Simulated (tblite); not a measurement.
**Saddle-point search, with input and output: C2H9MoN3**

The run: saddle-point search of C2H9MoN3 (Mo(CMe)(NH2)3), SMILES C[C]#[Mo]([NH2])([NH2])[NH2]. Method and program: GFN2-xTB saddle search (eigenvector following) and harmonic vibrations, gas phase (tblite 0.8.0).

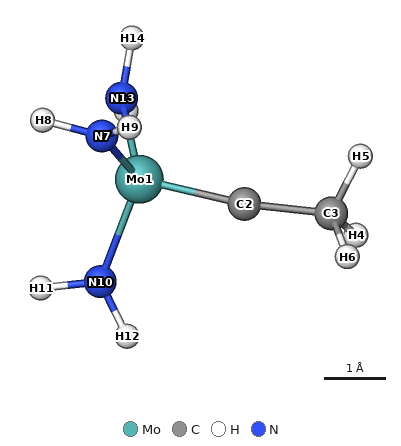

*The input geometry (ball-and-stick view, seen at a tilt; atoms are numbered from 1 in the order of the input). Sticks mark near contacts.*

Bond lengths as drawn: C–C 1.46 Å, C–H 1.09 Å, C–Mo 1.84 Å, H–N 1.02 to 1.03 Å and Mo–N 1.93 to 1.96 Å.

## Key numbers

```csv
quantity,value
outcome,converged
total energy,−534.1059 eV
point group,Cs
hardware,"1 CPU thread, shared host"
wall time,2 s
peak memory,0.19 GiB
```

## The input
```
{"job": {"xc": "GFN2-xTB", "basis": "xTB", "kind": "saddle"}, "charge": 0, "multiplicity": 1}
Mo     0.011017     0.028830    -0.686680
C      0.133618     0.146277     1.140872
C      0.079707     0.015378     2.589776
H     -0.956898     0.023504     2.936609
H      0.538336    -0.921484     2.916179
H      0.605432     0.838562     3.078480
N      1.869509    -0.078123    -1.212882
H      2.115358    -0.090149    -2.211118
H      2.737899    -0.075181    -0.682395
N     -1.042864     1.599519    -1.090491
H     -1.245933     1.841787    -2.069233
H     -1.432039     2.334105    -0.504130
N     -0.922826    -1.543990    -1.395346
H     -0.547681    -2.495162    -1.399381
H     -1.942635    -1.623872    -1.410260
```

The first line tells a small driver script what to run in tblite; the rest is the geometry in Å.

Launch command:
```bash
OMP_NUM_THREADS=1 python <driver script> task.json out
```

## What the program printed
```
step      E/eV     max force
  0    -534.10541   0.0247
  1    -534.10591   0.0411
  2    -534.10595   0.0089
  3    -534.10594   0.0136
  4    -534.10594   0.0020
lowest wavenumbers (cm-1): -245.4 24.7 113.0 116.4 127.3 135.4
```

## Trajectory as extended XYZ (Å, eV, eV/Å), 5 frames, from step=0 to step=4
```
15
Properties=species:S:1:pos:R:3:forces:R:3 step=0 energy=-534.10541
Mo    0.0110    0.0288   -0.6867   -0.0020   0.0030   0.0140
C     0.1336    0.1463    1.1409    0.0000   0.0080  -0.0200
C     0.0797    0.0154    2.5898    0.0040   0.0020   0.0030
H    -0.9569    0.0235    2.9366    0.0040  -0.0020  -0.0010
H     0.5383   -0.9215    2.9162    0.0040  -0.0010  -0.0080
H     0.6054    0.8386    3.0785    0.0030  -0.0040   0.0050
N     1.8695   -0.0781   -1.2129    0.0010  -0.0050   0.0080
H     2.1154   -0.0901   -2.2111    0.0000  -0.0080   0.0030
H     2.7379   -0.0752   -0.6824   -0.0020   0.0030   0.0050
N    -1.0429    1.5995   -1.0905   -0.0090  -0.0010   0.0010
H    -1.2459    1.8418   -2.0692    0.0040   0.0020  -0.0020
H    -1.4320    2.3341   -0.5041   -0.0080   0.0010   0.0010
N    -0.9228   -1.5440   -1.3953   -0.0070  -0.0110  -0.0210
H    -0.5477   -2.4952   -1.3994   -0.0060   0.0100   0.0150
H    -1.9426   -1.6239   -1.4103    0.0130   0.0040  -0.0030
15
Properties=species:S:1:pos:R:3:forces:R:3 step=1 energy=-534.10591
Mo    0.0033    0.0419   -0.6897    0.0030   0.0000  -0.0040
C     0.1297    0.1611    1.1372   -0.0020  -0.0030   0.0060
C     0.0889    0.0140    2.5851   -0.0030  -0.0060   0.0020
H    -0.9441   -0.0035    2.9430    0.0110   0.0000  -0.0040
H     0.5704   -0.9181    2.8932   -0.0050   0.0110  -0.0030
H     0.6039    0.8405    3.0797   -0.0010  -0.0030   0.0000
N     1.8662   -0.0904   -1.1944    0.0030   0.0000  -0.0030
H     2.1272   -0.1155   -2.1889   -0.0020   0.0000   0.0070
H     2.7263   -0.0928   -0.6505   -0.0050   0.0000  -0.0030
N    -1.0536    1.6082   -1.1034   -0.0010   0.0020   0.0020
H    -1.2498    1.8496   -2.0835    0.0000   0.0000   0.0010
H    -1.4546    2.3394   -0.5203    0.0010  -0.0020  -0.0020
N    -0.9330   -1.5281   -1.4031   -0.0280  -0.0190   0.0030
H    -0.5303   -2.4685   -1.4231   -0.0120   0.0190   0.0000
H    -1.9506   -1.6377   -1.3814    0.0410   0.0010  -0.0020
15
Properties=species:S:1:pos:R:3:forces:R:3 step=2 energy=-534.10595
Mo    0.0032    0.0417   -0.6895    0.0000   0.0000  -0.0010
C     0.1299    0.1609    1.1374    0.0000   0.0000  -0.0010
C     0.0889    0.0144    2.5852    0.0000   0.0000   0.0010
H    -0.9439   -0.0050    2.9426    0.0010   0.0000   0.0000
H     0.5718   -0.9164    2.8937    0.0000   0.0000   0.0000
H     0.6023    0.8418    3.0797    0.0000   0.0000   0.0000
N     1.8659   -0.0913   -1.1937    0.0000   0.0000   0.0000
H     2.1270   -0.1157   -2.1880    0.0000   0.0000  -0.0010
H     2.7257   -0.0942   -0.6497    0.0000   0.0000   0.0000
N    -1.0530    1.6084   -1.1036    0.0000   0.0000   0.0000
H    -1.2500    1.8491   -2.0837    0.0000   0.0000   0.0000
H    -1.4535    2.3399   -0.5207    0.0000   0.0000   0.0000
N    -0.9346   -1.5274   -1.4027   -0.0040  -0.0060   0.0000
H    -0.5290   -2.4659   -1.4302   -0.0040   0.0080   0.0000
H    -1.9507   -1.6403   -1.3769    0.0080  -0.0020   0.0010
15
Properties=species:S:1:pos:R:3:forces:R:3 step=3 energy=-534.10594
Mo    0.0029    0.0421   -0.6897    0.0000   0.0000   0.0000
C     0.1293    0.1608    1.1372    0.0000   0.0000   0.0020
C     0.0887    0.0139    2.5850   -0.0030  -0.0030   0.0060
H    -0.9443   -0.0197    2.9417    0.0130   0.0010  -0.0040
H     0.5844   -0.9105    2.8938   -0.0060   0.0110  -0.0020
H     0.5905    0.8485    3.0799   -0.0040  -0.0070  -0.0020
N     1.8654   -0.0925   -1.1943    0.0000   0.0000   0.0000
H     2.1263   -0.1177   -2.1886    0.0000   0.0000   0.0000
H     2.7253   -0.0961   -0.6505    0.0000   0.0000   0.0000
N    -1.0514    1.6101   -1.1036    0.0000   0.0000   0.0000
H    -1.2476    1.8514   -2.0838    0.0000   0.0000   0.0000
H    -1.4512    2.3419   -0.5207    0.0000   0.0000   0.0000
N    -0.9355   -1.5271   -1.4020    0.0050   0.0070  -0.0010
H    -0.5314   -2.4659   -1.4256    0.0050  -0.0080   0.0000
H    -1.9514   -1.6391   -1.3788   -0.0110   0.0000   0.0010
15
Properties=species:S:1:pos:R:3:forces:R:3 step=4 energy=-534.10594
Mo    0.0030    0.0418   -0.6896    0.0000   0.0000   0.0000
C     0.1295    0.1608    1.1374    0.0000   0.0000   0.0000
C     0.0890    0.0142    2.5852    0.0000   0.0000   0.0000
H    -0.9437   -0.0089    2.9426   -0.0010   0.0000   0.0000
H     0.5753   -0.9148    2.8937    0.0000   0.0000   0.0000
H     0.5994    0.8435    3.0797    0.0000   0.0000   0.0000
N     1.8656   -0.0914   -1.1941    0.0000   0.0000   0.0000
H     2.1265   -0.1164   -2.1884    0.0000   0.0000   0.0000
H     2.7254   -0.0944   -0.6502    0.0000   0.0000   0.0000
N    -1.0527    1.6089   -1.1033    0.0000   0.0000   0.0000
H    -1.2492    1.8500   -2.0835    0.0000   0.0000   0.0000
H    -1.4531    2.3404   -0.5204    0.0000   0.0000   0.0000
N    -0.9342   -1.5278   -1.4026    0.0010   0.0000  -0.0010
H    -0.5304   -2.4669   -1.4260    0.0000   0.0000   0.0000
H    -1.9504   -1.6390   -1.3806   -0.0020   0.0000   0.0000
```

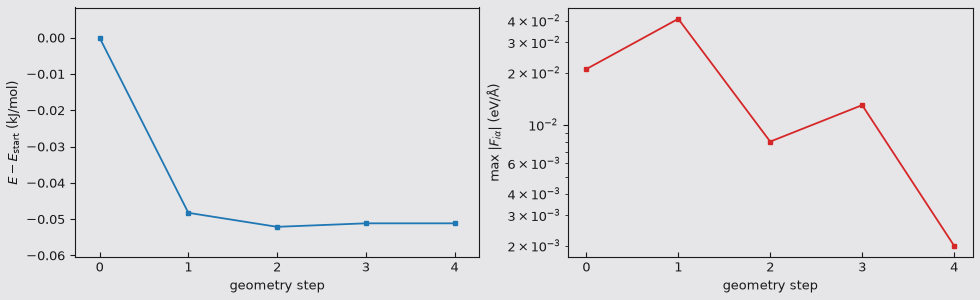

*Progress of the saddle-point search, step by step (steps are counted from 0).*

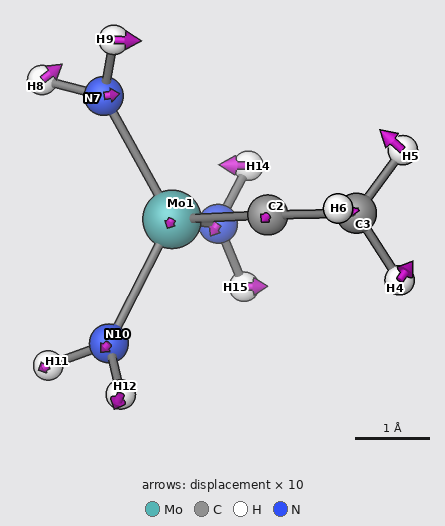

*The starting structure with the displacements as pink arrows, magnified 10 times (ball-and-stick view, seen at a tilt). The two geometries are laid on each other by the best rigid fit.*

After 4 geometry steps the energy has fallen by 0.05 kJ/mol. The largest force component goes from 0.021 to 0.002 eV/Å. H5 moves most after the best rigid fit: 0.044 Å. Largest moves by element: H 0.044 Å, N 0.023 Å, Mo 0.016 Å, C 0.015 Å. (Atoms are counted from 1 in the order of the input.)

Hardware: one thread of Arm Neoverse V1. The machine was shared with other jobs.
